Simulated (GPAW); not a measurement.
## Sn chain with a Ti atom bridging one bond: current against bias, fitted and tested on a withheld row

System: Sn chain with a Ti atom bridging one bond, 10 Sn and 1 Ti in the cell. Cell as run: a = 9.000, b = 9.000, c = 27.700 Å, angles 90.0, 90.0, 90.0°, 11 atoms. From the study “The basis that the transmission of a Sn chain with a Ti atom bridging one bond needs”.

Method: GPAW LCAO, PAW setups; Landauer transmission from Green's functions with principal layers (ASE), zero bias; GPAW LCAO, PAW setups; Landauer transmission from Green's functions with principal layers (ASE), zero bias (GPAW 26.7.0). Settings shared by all rows: DZP basis, PBE, grid spacing 0.2 Å, smearing width 0.1 eV, energies (-3, 3, 0.075) eV, broadening 0.0001 eV, 1×1×3 SCF mesh, 14 k-points along the leads, period 8.25 Å, temperature 500 K. The geometry was built from estimated bond lengths and not relaxed, so the numbers describe this model structure. The run had no spin polarisation, so a magnetic state, which chains and small molecules with open shells often have, wasn't tested. Spin-orbit coupling is left out, which matters for the heavy atoms here. The currents use the zero-bias T(E) throughout, which holds only while the bias is small against the distance to the nearest feature.

Current through one cell, from the zero-bias transmission. not self-consistent under bias; the bias window is split evenly.

Computed values, one withheld:

| bias (V) | current (μA) |
| --- | --- |
| 0.1 | 12.8 |
| 0.2 | 25.4 |
| 0.5 | 61.8 |
| 1 | 120.4 |
| 1.5 | ? |
| 2 | 225.1 |

**Question.** Fit the rows given and predict the current at bias = 1.5 V.

**Law.** With a transmission fixed at zero bias and a window split evenly, the current is odd in the bias: the first term is the conductance and the next ones follow the change of the transmission across the window. In symbols, I = c1 V + c3 V³ + c5 V⁵, with current in μA.

**Fit.** Least squares on 5 rows gives c1 = 125.521, c3 = -5.7955 and c5 = 0.6382.

| bias (V) | computed | fit | computed − fit |
| --- | --- | --- | --- |
| 0.1 | 12.8 | 12.55 | 0.25 |
| 0.2 | 25.4 | 25.06 | 0.34 |
| 0.5 | 61.8 | 62.06 | -0.26 |
| 1 | 120.4 | 120.36 | 0.04 |
| 2 | 225.1 | 225.10 | 0.00 |

In this fit the linear term is a conductance of 1.62 G₀ (G₀ = 77.48 μS).

**Prediction.** At bias = 1.5 V the law predicts 173.57 μA. The computed value is 176.4 μA, 2.83 above the prediction (1.6 % of it). The row lies between fitted rows, so this is an interpolation. The miss is 13 times the rms residual of the fit, 0.22.

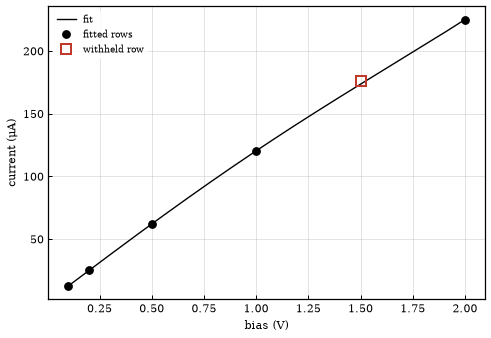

The rows, the fitted law and the withheld row.

The run (GPAW, transmission, PBE, LCAO, TiSn10, 11 atoms, k-mesh 1×1×3, basis dzp, transverse mesh 1×1) took 53 s on 1 thread of Arm Neoverse V1, shared host.

[Hosts, paths, dates, database ids (printed as entryN), source tags and the programs' standing remarks are cut or masked in the printed files.]
